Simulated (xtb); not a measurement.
**GFN2-xTB run of CH7NOSSi (SMILES OCN[SiH2]S)**

Aim: a geometry optimisation of CH7NOSSi. 

The calculation is run with xtb 6.7.1 later snapshot.

**1. The structure to begin with**

The species is CH7NOSSi (12 atoms), meant as a singlet with charge 0. As SMILES, `OCN[SiH2]S`. The shape comes from a force field and isn't a relaxed structure. This is one conformer, not always the lowest. The run starts from this shape.

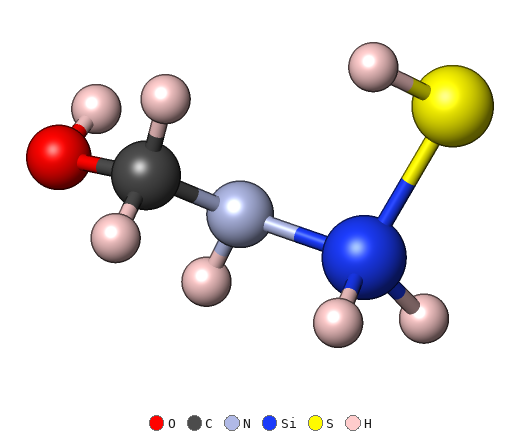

Viewed from a chosen angle; oxygen red, carbon dark grey, nitrogen light blue, silicon blue, sulfur yellow, hydrogen pink.

**2. A geometry optimisation at GFN2-xTB**

File start.xyz:

```xyz
12
start
O     -0.959700     0.135100     2.229400
C     -0.072800     0.383800     1.190600
N     -0.403500    -0.560600     0.142100
Si     0.570600    -0.672800    -1.300600
S     -0.079300     0.945200    -2.542000
H     -1.858900     0.142200     1.747900
H     -0.133600     1.425200     0.852600
H      0.971400     0.260500     1.603700
H     -0.356800    -1.463400     0.635400
H      1.937300    -0.608100    -0.946600
H      0.129000    -1.969200    -1.907700
H      0.333200     1.926900    -1.670800
```

Started as:

```console
$ xtb start.xyz -o tight | tee out.txt
```

What it wrote:

```text
* xtb version 6.7.1
[...]
          :  # basis functions                  39          :
[...]
          :  # electrons                        32          :
[...]
          :  Hamiltonian                  GFN2-xTB          :
[...]
          :  net charge                          0          :
          :  unpaired electrons                  0          :
[...]
   *** convergence criteria satisfied after 13 iterations ***
[...]
   *** GEOMETRY OPTIMIZATION CONVERGED AFTER 45 ITERATIONS ***
[...]
   *** convergence criteria satisfied after 3 iterations ***
[...]
         ::                     SUMMARY                     ::
         :::::::::::::::::::::::::::::::::::::::::::::::::::::
         :: total energy             -17.717321203056 Eh    ::
         :: gradient norm              0.000364761229 Eh/a0 ::
         :: HOMO-LUMO gap              4.962091317052 eV    ::
         ::.................................................::
         :: SCC energy               -17.858183463926 Eh    ::
         :: -> isotropic ES            0.054839637974 Eh    ::
         :: -> anisotropic ES          0.001623050740 Eh    ::
         :: -> anisotropic XC          0.001818679063 Eh    ::
         :: -> dispersion             -0.007947714522 Eh    ::
         :: repulsion energy           0.140862260869 Eh    ::
         :: add. restraining           0.000000000000 Eh    ::
         :: total charge               0.000000000000 e     ::
         :::::::::::::::::::::::::::::::::::::::::::::::::::::
[...]
        16        2.0000           -0.3801461             -10.3443 (HOMO)
        17                         -0.1977926              -5.3822 (LUMO)
[...]
     #   Z          covCN         q      C6AA      α(0)
     1   8          1.656    -0.445    21.743     6.295
     2   6          3.635     0.155    18.438     6.179
     3   7          2.589    -0.343    28.849     7.977
     4  14          3.565     0.511    98.447    19.093
     5  16          1.798    -0.415   159.413    21.251
     6   1          0.805     0.295     0.736     1.347
     7   1          0.924     0.027     2.636     2.539
     8   1          0.924     0.048     2.351     2.398
     9   1          0.861     0.155     1.371     1.834
    10   1          0.921    -0.078     4.856     3.446
    11   1          0.919    -0.070     4.618     3.361
    12   1          0.923     0.162     1.313     1.792
[...]
     #   Z sym  total        # sym  WBO       # sym  WBO       # sym  WBO
 ---------------------------------------------------------------------------
     1   8      1.975 --     2      0.997     6      0.898
     2   6      3.952 --     3      1.024     1      0.997     7      0.968
                             8      0.965
     3   7      3.273 --     4      1.126     2      1.024     9      0.959
     4  14      3.863 --     3      1.126     5      0.950    11      0.878
                            10      0.875
     5  16      2.032 --    12      0.955     4      0.950
     6   1      0.913 --     1      0.898
     7   1      0.999 --     2      0.968
     8   1      0.998 --     2      0.965
     9   1      0.976 --     3      0.959
    10   1      0.994 --     4      0.875
    11   1      0.995 --     4      0.878
[...]
molecular dipole:
                 x           y           z       tot (Debye)
 q only:        0.436      -0.567       0.125
   full:        0.546      -0.780       0.253       2.503
molecular quadrupole (traceless):
[...]
          | TOTAL ENERGY              -17.717321203056 Eh   |
          | GRADIENT NORM               0.000364761229 Eh/α |
          | HOMO-LUMO GAP               4.962091317052 eV   |
           -------------------------------------------------
[...]
```

Standard error:

```text
normal termination of xtb
```

It also wrote xtbopt.xyz:

```text
12
 energy: -17.717321203056 gnorm: 0.000364761229 xtb: 6.7.1
O           -1.34259201926178       -0.19844951030243        1.77561741938761
C           -0.18602786719794        0.42327590908874        1.28962090229257
N            0.61275780099842       -0.41897975496601        0.43847130363479
Si           0.30511405868248       -0.69040902011424       -1.23275941495482
S           -0.02213578258310        1.24227314907187       -2.11588257749002
H           -1.94980533471234       -0.35485812549410        1.04332273654364
H           -0.43447438263711        1.33201632245872        0.72610732677915
H            0.39192221323831        0.69649742339377        2.17811001566639
H            1.00324982278875       -1.19443133621412        0.95278780195744
H            1.52389106204589       -1.28626892013348       -1.75538962014222
H           -0.91232904888174       -1.40613761315888       -1.60689350145425
H            1.08732947752056        1.80027147637025       -1.65911239222056
```

Run time: 0.24 s. Hardware: 1 thread of Arm Neoverse V2, shared host.

Step by step:

| step | energy from the first frame kept (eV) |
| --- | --- |
| 0 | 0.0000 |
| 2 | -0.3297 |
| 4 | -0.3541 |
| 6 | -0.3695 |
| 8 | -0.3803 |
| 10 | -0.3907 |
| 12 | -0.3946 |
| 14 | -0.3968 |
| 16 | -0.3993 |
| 18 | -0.4041 |
| 20 | -0.4075 |
| 22 | -0.4150 |
| 24 | -0.4183 |
| 26 | -0.4275 |
| 28 | -0.4473 |
| 30 | -0.4570 |
| 32 | -0.4633 |
| 34 | -0.4655 |
| 36 | -0.4662 |
| 38 | -0.4668 |
| 40 | -0.4673 |
| 42 | -0.4674 |
| 44 | -0.4674 |

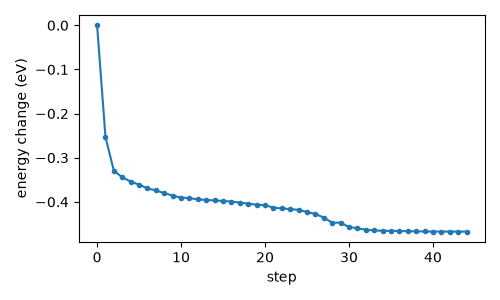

Energy along the run.

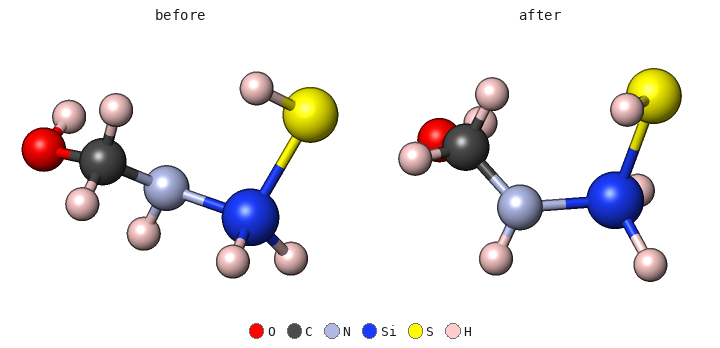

Before and after, at one scale.

After the run. Bond lengths: O1–C2 1.400 Å, C2–N3 1.439 Å, N3–Si4 1.721 Å, Si4–S5 2.150 Å, O1–H6 0.964 Å, C2–H7 1.098 Å, C2–H8 1.095 Å, N3–H9 1.009 Å, Si4–H10 1.454 Å, Si4–H11 1.461 Å, S5–H12 1.323 Å. Some angles: O1–C2–N3 113.8°, C2–N3–Si4 124.6°, N3–Si4–S5 106.5°, O1–C2–H7 111.0°, O1–C2–H8 105.4°, N3–C2–H7 107.8°, N3–C2–H8 109.5°, C2–O1–H6 109.2°, C2–N3–H9 111.3°, Si4–N3–H9 116.3°.

**3. Results**

Level: GFN2-xTB.

```
                      quantity          value
       total energy at the end   -17.71732 Eh
                 dipole moment         2.50 D
                   HOMO energy      -10.34 eV
                   LUMO energy       -5.38 eV
                 HOMO–LUMO gap        4.96 eV
             dispersion energy  -20.87 kJ/mol
mean polarisability (D4 model)     77.5 bohr³
```

What this shows: At the final geometry: Bond lengths: O1–C2 1.400 Å, C2–N3 1.439 Å, N3–Si4 1.721 Å, Si4–S5 2.150 Å, O1–H6 0.964 Å, C2–H7 1.098 Å, C2–H8 1.095 Å, N3–H9 1.009 Å, Si4–H10 1.454 Å, Si4–H11 1.461 Å, S5–H12 1.323 Å. Some angles: O1–C2–N3 113.8°, C2–N3–Si4 124.6°, N3–Si4–S5 106.5°, O1–C2–H7 111.0°, O1–C2–H8 105.4°, N3–C2–H7 107.8°, N3–C2–H8 109.5°, C2–O1–H6 109.2°, C2–N3–H9 111.3°, Si4–N3–H9 116.3°. The optimisation took 45 steps and changed the energy by -0.467 eV.
